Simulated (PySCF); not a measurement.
# C3H4F2 (SMILES C/C(F)=C/F) at 5 levels

Aim: a comparison of 5 runs (HF/STO-3G, HF/3-21G, HF/def2-SVP, B3LYP/6-31G*, PBE0/def2-SVP) of C3H4F2. Input form: a Python script.

Program for the calculation: PySCF 2.14.0.

### 1 The molecule

The species is C3H4F2 (9 atoms), meant as a singlet with charge 0. SMILES: `C/C(F)=C/F`. The coordinates come from a PBE0-D4/def2-TZVP relaxation.

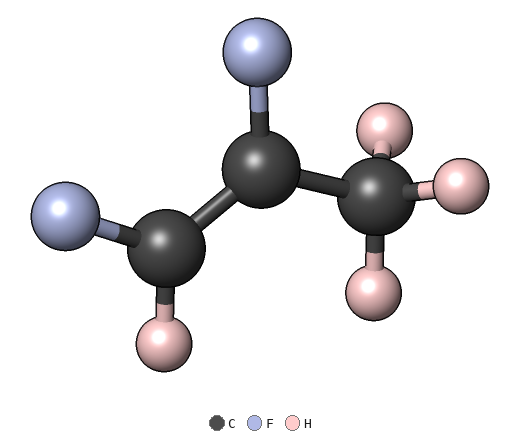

Viewed from a chosen angle; carbon dark grey, fluorine light blue, hydrogen pink.

### 2 Energy and gradient at HF/STO-3G (run 1)

File calc.py:

```python
# CC(F)=CF
import pyscf.grad
from pyscf import gto, scf

mol = gto.Mole()
mol.atom = '''
C      1.447530    -1.017618     1.282746
C      0.224499     0.570697    -0.661404
F      1.840026     1.818106    -2.158256
C     -2.239136     0.832235    -1.007413
F     -3.194771     2.308300    -2.812290
H      2.656388    -2.440770     0.398165
H      2.631633     0.137761     2.520517
H      0.031558    -1.976276     2.430944
H     -3.635833    -0.123588     0.137383
'''
mol.verbose = 4
mol.unit = 'bohr'
mol.basis = 'sto-3g'
mol.max_memory = 1860
mol.build()

hf = scf.RHF(mol)
hf.conv_tol = 1e-10
hf.kernel()
if not hf.converged:
    hf = hf.newton().run(hf.mo_coeff, hf.mo_occ)

etot = hf.e_tot
print('Final energy', etot)
grad = hf.Gradients().kernel()
hf.analyze()
```

Launch:

```
$ OMP_NUM_THREADS=1 python calc.py
```

The program printed:

```text
PySCF version 2.14.0

[... 62 lines left out ...]
Final energy -310.570958860674
[... 16 lines left out ...]
Two-electron Coulomb Energy =          329.654205557775128
[... 6 lines left out ...]
MO #4   energy= -11.0911511367356  occ= 2
[... 4 lines left out ...]
MO #9   energy= -0.90594786848392  occ= 2
[... 4 lines left out ...]
MO #14  energy= -0.535560253580079 occ= 2
[... 4 lines left out ...]
MO #19  energy= -0.41980603259163  occ= 2
[... 4 lines left out ...]
MO #24  energy= 0.670688824349462  occ= 0
[... 4 lines left out ...]
MO #29  energy= 1.01804137908427   occ= 0
[... 41 lines left out ...]
Dipole moment(X, Y, Z, Debye):  0.02235, -1.18667,  1.44205
```

It took 2.1 s on 1 thread of Intel Xeon at 2.70GHz, shared host; peak memory 0.12 GiB.

### 3 Energy and forces at HF/3-21G (run 2)

File run.py:

```python
import pyscf.grad
from pyscf import gto, scf

molecule = gto.M(
    atom=[
    ('C', (0.766000, -0.538500, 0.678800)),
    ('C', (0.118800, 0.302000, -0.350000)),
    ('F', (0.973700, 0.962100, -1.142100)),
    ('C', (-1.184900, 0.440400, -0.533100)),
    ('F', (-1.690600, 1.221500, -1.488200)),
    ('H', (1.405700, -1.291600, 0.210700)),
    ('H', (1.392600, 0.072900, 1.333800)),
    ('H', (0.016700, -1.045800, 1.286400)),
    ('H', (-1.924000, -0.065400, 0.072700)),
],
    charge=0,
    basis='3-21g',
    verbose=4,
    max_memory=1860,
)

hf = scf.RHF(molecule)
hf.conv_tol = 1e-10
hf.kernel()
if not hf.converged:
    hf = hf.newton().run(hf.mo_coeff, hf.mo_occ)

e_tot = hf.e_tot
print(f'total energy: {e_tot:.8f} hartree')
grad = hf.Gradients().kernel()
dip = hf.dip_moment()
pop, q = hf.mulliken_pop()
```

Launch:

```
$ OMP_NUM_THREADS=1 python run.py
```

The program printed:

```text
PySCF version 2.14.0

[... 63 lines left out ...]
converged SCF energy = -313.054870902413
total energy: -313.05487090 hartree
[... 11 lines left out ...]
Dipole moment(X, Y, Z, Debye): -0.03286, -2.16182,  2.62624
[... 63 lines left out ...]
charge of    8H =      0.23727
```

It took 1.9 s on 1 thread of Intel Xeon at 2.70GHz, shared host; peak memory 0.12 GiB.

Runs 3 to 4 aren't shown in full; the table further down has their settings and results.

### 4 Energy and forces at PBE0/def2-SVP (run 5)

File start.xyz:

```xyz
9

C      0.766000    -0.538500     0.678800
C      0.118800     0.302000    -0.350000
F      0.973700     0.962100    -1.142100
C     -1.184900     0.440400    -0.533100
F     -1.690600     1.221500    -1.488200
H      1.405700    -1.291600     0.210700
H      1.392600     0.072900     1.333800
H      0.016700    -1.045800     1.286400
H     -1.924000    -0.065400     0.072700
```

File input.py:

```python
import pyscf.grad
from pyscf import gto, dft

system = gto.Mole()
system.atom = 'start.xyz'
system.charge = 0
system.verbose = 4
system.basis = 'def2-svp'
system.max_memory = 1860
system.build()

ks = dft.RKS(system, xc='pbe0')
ks.grids.level = 5
ks.conv_tol = 1e-10
ks.kernel()
if not ks.converged:
    ks = ks.newton().run(ks.mo_coeff, ks.mo_occ)

etot = ks.e_tot
print(f'total energy: {etot:.8f} hartree')
grad = ks.Gradients().kernel()
dip = ks.dip_moment()
pop, q = ks.mulliken_pop()
```

Launch:

```
$ OMP_NUM_THREADS=1 python input.py
```

The program printed:

```text
PySCF version 2.14.0

[... 78 lines left out ...]
converged SCF energy = -315.803792629403
total energy: -315.80379263 hartree
[... 12 lines left out ...]
Dipole moment(X, Y, Z, Debye):  0.04546, -1.70412,  2.07102
[... 100 lines left out ...]
charge of    8H =      0.03714
```

Run time: 38 s. Hardware: 1 thread of Intel Xeon at 2.70GHz, shared host; peak memory 0.9 GiB.

### 5 The series

```
run                               level  integration grid  energy (Eh)  dipole moment (D)  HOMO energy (eV)  LUMO energy (eV)  wall time
  1                           HF/STO-3G                 –  -310.570959               1.87             -7.44              8.55      2.1 s
  2                            HF/3-21G                 –  -313.054871               3.40             -9.93              5.02      1.9 s
  3                         HF/def2-SVP                 –  -314.523087               3.27            -10.09              4.70      7.8 s
  4  B3LYP/6-31G* (spherical functions)                 5  -316.361843               2.44             -6.48              0.95       32 s
  5                       PBE0/def2-SVP                 5  -315.803793               2.68             -7.02              0.84       38 s
```

### 6 Summary of results

| quantity | value |
| --- | --- |
| run 5: total energy | -315.80379 Eh |
| run 5: dipole moment | 2.68 D |
| run 5: HOMO energy | -7.02 eV |
| run 5: LUMO energy | 0.84 eV |
| run 5: HOMO–LUMO gap | 7.86 eV |
| run 5: largest force on an atom | 0.692 eV/Å |

What this shows: The dipole moment (its size) runs from 1.87 D (HF/STO-3G) to 3.40 D (HF/3-21G). The HOMO–LUMO gap runs from 7.43 eV (B3LYP/6-31G*) to 15.99 eV (HF/STO-3G). The two ends differ in method and basis. Totals of different functionals can't be ranked against each other. In run 1 the basis is minimal, so the values are rough. All runs together took 81 s, the longest 38 s.
